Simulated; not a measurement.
BH$_{3}$F: several calculations on one system

### Relaxation

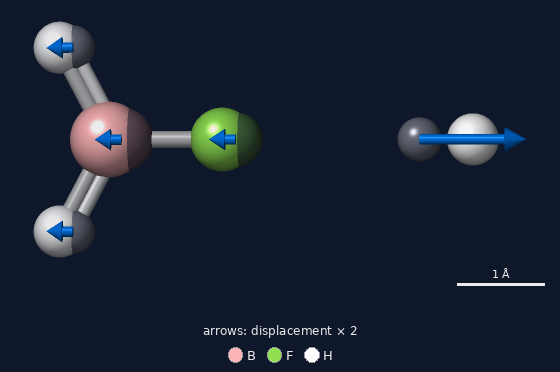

This is a relaxation of BH₃F (multiplicity 2). The starting structure is drawn faded, the final one solid; blue arrows show the displacements, 2 times their true length. The two geometries are superimposed by the best rigid fit.

The picture is a ball-and-stick view, seen face on.

The run was meant to prepare an end point of a later path (reaction) calculation, from a guessed geometry; whether the relaxed structure still is that end point isn't judged here.

Computed with UKS r2SCANh/6-31G* in the program.

Input
```yaml
crystal:
  periodic: [false, false, false]
  atoms:
    - { symbol: B, position_ang: [0.0, -2.0e-06, -0.09671] }
    - { symbol: F, position_ang: [0.0, -1.0e-06, 1.225053] }
    - { symbol: H, position_ang: [1.061726, 1.0e-06, -0.65579] }
    - { symbol: H, position_ang: [-1.061726, 1.0e-06, -0.65579] }
    - { symbol: H, position_ang: [0.0, 1.0e-06, 3.353237] }
magnetization:
  spin_polarized: true
  initial_magnetization: 1
basis:
  gaussian: { orbitals: "6-31G*" }
hamiltonian:
  xc: r2scanh
relax:
  f_tol: 0.03
  max_steps: 50
```

Command:
```bash
dft run input.yaml --threads 1 --pin off --max-ram 2048MiB --backend cpu --events-out ev --progress --plain --runs-dir out
```

What happened in the run?

The energy falls by 7.06 kJ/mol in 7 accepted moves (8 points after the start). Largest force component: 0.31 eV/Å at the start, 0.0017 eV/Å at the end. The line search rejected the trial step at point 7 of the run, counted from 0. The largest move after the best rigid fit is that of H5, 0.62 Å. Largest moves by element: H 0.62 Å, F 0.16 Å, B 0.15 Å. The run took 11 s on 1 thread of Intel(R) Xeon(R) 6975P-C (Granite Rapids), on a shared host, peak memory 0.14 GiB.

### Relaxation

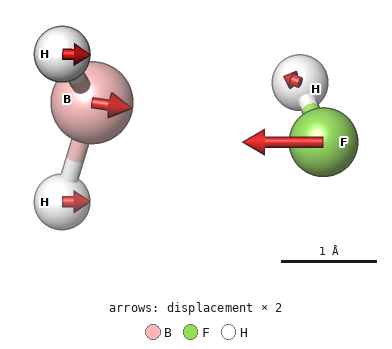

A relaxation of BH₃F (multiplicity 2). The starting structure is drawn; red arrows show the displacements, magnified 2 times. The two geometries are superimposed by the best rigid fit.

Style: ball-and-stick. Shown from a free direction.

The run was meant to prepare an end point of a later path (reaction) calculation, from a guessed geometry; whether the relaxed structure still is that end point isn't judged here.

Level of theory: UKS r2SCANh/6-31G*. Set-up: collinear spin; force threshold 0.03 eV/Å; at most 50 steps.

What happened in the run?

Answer. The F atom moves most after the best rigid fit: 0.43 Å. Largest moves by element: F 0.43 Å, B 0.22 Å, H 0.15 Å. Near-neighbour distances that change, for instance: B–F 2.509 → 1.874 Å, F–H 0.934 → 0.956 Å. Over 4 geometry steps the energy falls by 14.9 kJ/mol. The largest force component goes from 0.38 to 0.026 eV/Å.

Limits of the set-up: the start holds two separate molecules, 2.2 Å apart at their closest, whose relative position is a soft coordinate and is computed without a dispersion correction.

### Path

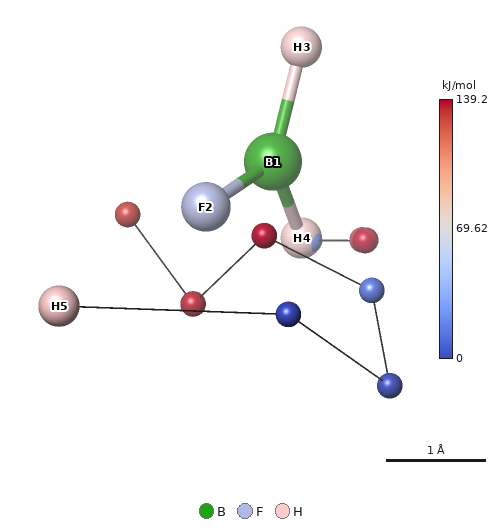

A search for the minimum-energy path of BH3F (multiplicity 2), made up at the start of BH₂F and H by the nudged elastic band. Images are numbered from 0 (start) to 6 (end). The start is drawn whole; smaller spheres mark the moving atoms (H) in the later images, joined by lines and coloured by the energy of the image relative to the start. Style: ball-and-stick. Shown from a free direction.

These are results of UKS r2SCANh/6-31G* in the program, not measurements. Settings: 5 movable images; climbing image; force threshold 0.05 eV/Å; iteration limit 60; starting path through a guess of the saddle point.

Describe the path and its energy.

Answer. Breaking: B1–F2 (1.32 → 1.91 at the top → 1.87 Å). Forming: F2–H5 (2.90 → 0.94 at the top → 0.96 Å). Forward barrier 139.2 kJ/mol, backward barrier 7.6 kJ/mol, with image 4 at the top; the reaction energy is +131.6 kJ/mol. Image 2 lies below both ends, at −0.4 kJ/mol, which points to an intermediate minimum that so few images don't resolve. The band is converged. At the top, the vibrational analysis gives one imaginary mode (114i cm⁻¹), as a transition state must have.

Limits of the set-up: the start holds two separate molecules, 2.9 Å apart at their closest, whose relative position is a soft coordinate and is computed without a dispersion correction.
